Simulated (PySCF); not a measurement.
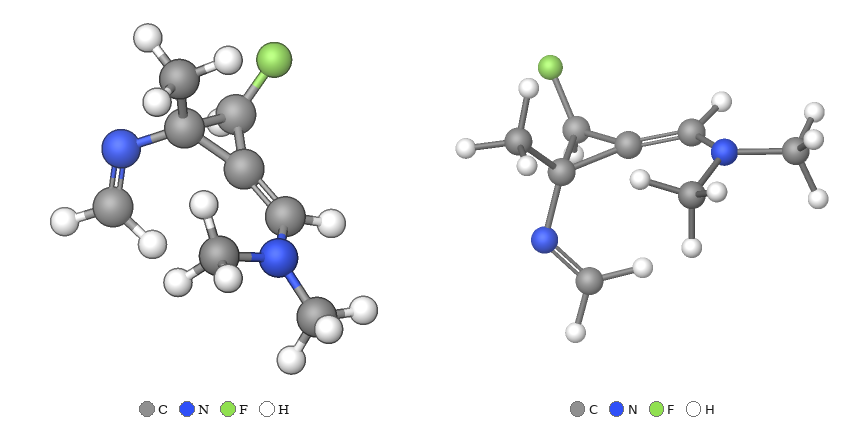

Both panels show the same species.

Which formula does it have?

C8H13FN2, 24 atoms: 8 carbon, 13 hydrogen, 1 fluorine and 2 nitrogen.

Which point group does it belong to?

C1.

More results for the same structure follow; atom numbers are the same in all pictures, views and colours differ. The geometry was computed by an optimisation with PBE0-D3(BJ)/def2-SVP. No frequency run is at hand to confirm it as a minimum.

## Shape

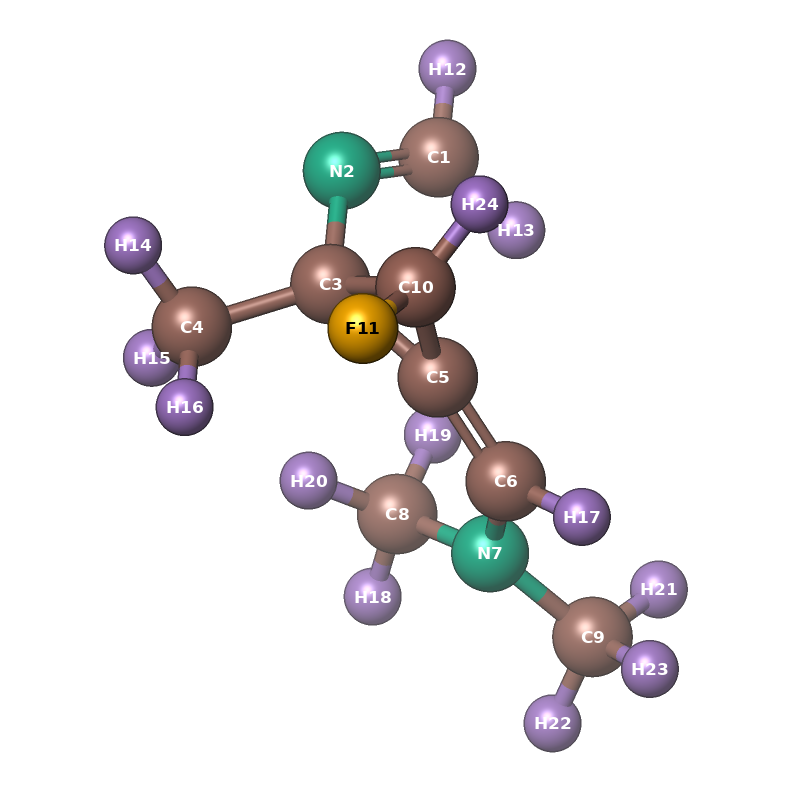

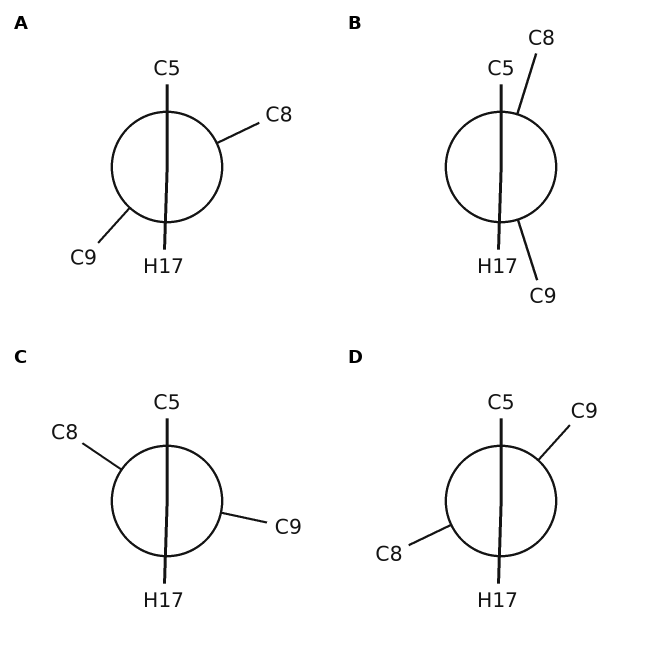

Distant atoms are faded towards the background colour. Bonds that would overlap in a projection are set slightly apart. No frequency run is at hand to confirm it as a minimum.

Which Newman projection shows the view along C6–N7, with C6 in front?

B. The torsion angle C5–C6–N7–C8 is 4°, synperiplanar (eclipsed).

## Electronic properties

No frequency run is at hand to confirm it as a minimum. Level of theory: PBE0/pcSseg-1 in chloroform (IEF-PCM) (PySCF 2.14.0).

Predict the main results.

- dipole moment: 5.79 D
- HOMO energy (Kohn–Sham orbital): −5.78 eV
- LUMO energy (Kohn–Sham orbital): −0.31 eV
- HOMO–LUMO gap: 5.47 eV

## NMR shielding

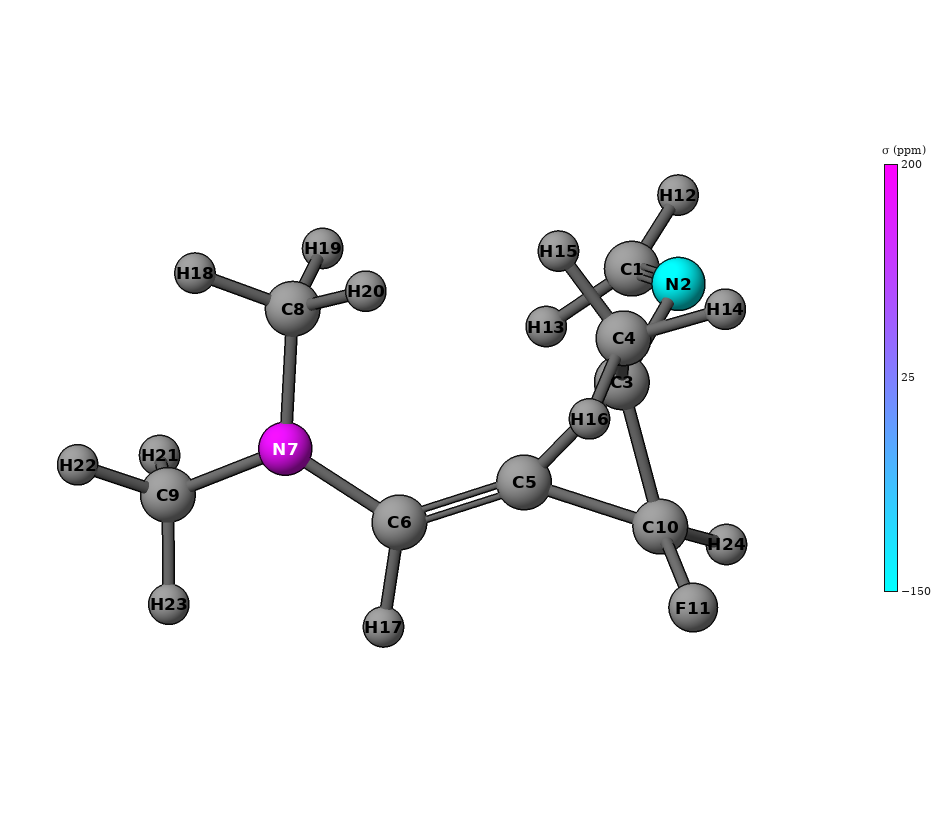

Atoms are coloured by their isotropic NMR shieldings (N only, the others grey). No frequency run is at hand to confirm it as a minimum. Level of theory: GIAO PBE0/pcSseg-1 NMR shielding, non-relativistic, IEF-PCM acetone (PySCF 2.14.0).

List the isotropic NMR shieldings of the N atoms.

```
atom  σ (ppm)
  N2   −146.0
  N7    175.8
```

## Ring current

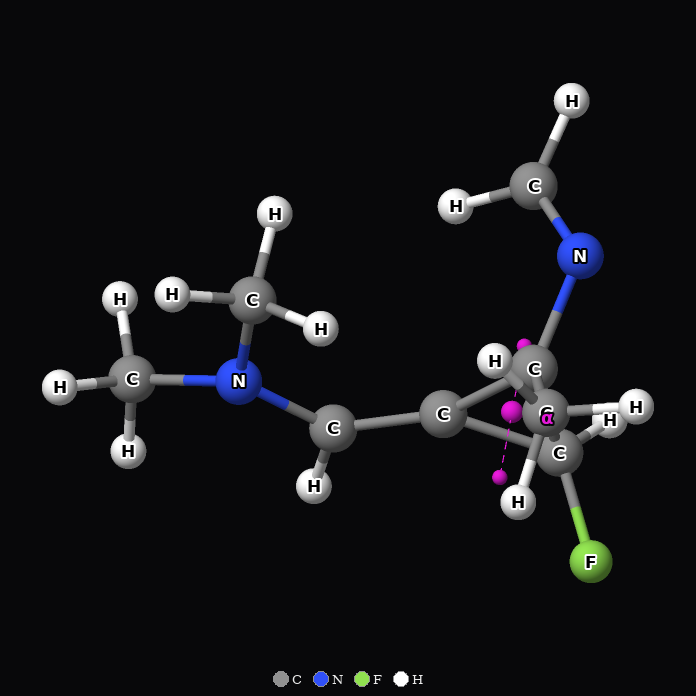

The small points mark where nucleus-independent chemical shifts (NICS) were computed: at the centre of each lettered ring and 1 Å above and below it. No frequency run is at hand to confirm it as a minimum. Properties computed with GIAO PBE0/pcSseg-1 NMR shielding, non-relativistic, IEF-PCM acetone (PySCF 2.14.0).

Give NICS(0), NICS(1) and the out-of-plane component NICS(1)zz for each ring (means of the two sides).

```csv
ring,members,NICS(0),NICS(1),NICS(1)zz
α,C3,−30.9,−7.8,−14.7
```

Values in ppm.

Wall-clock times with 24 atoms in the input: PBE0/pcSseg-1 NMR shielding (2 runs), 84 s to 2.2 min each; PBE0-D3(BJ)/def2-SVP geometry optimisation, 6.4 min. They ran on one thread (processor not recorded). The times give a sense of scale, and aren't a controlled comparison.
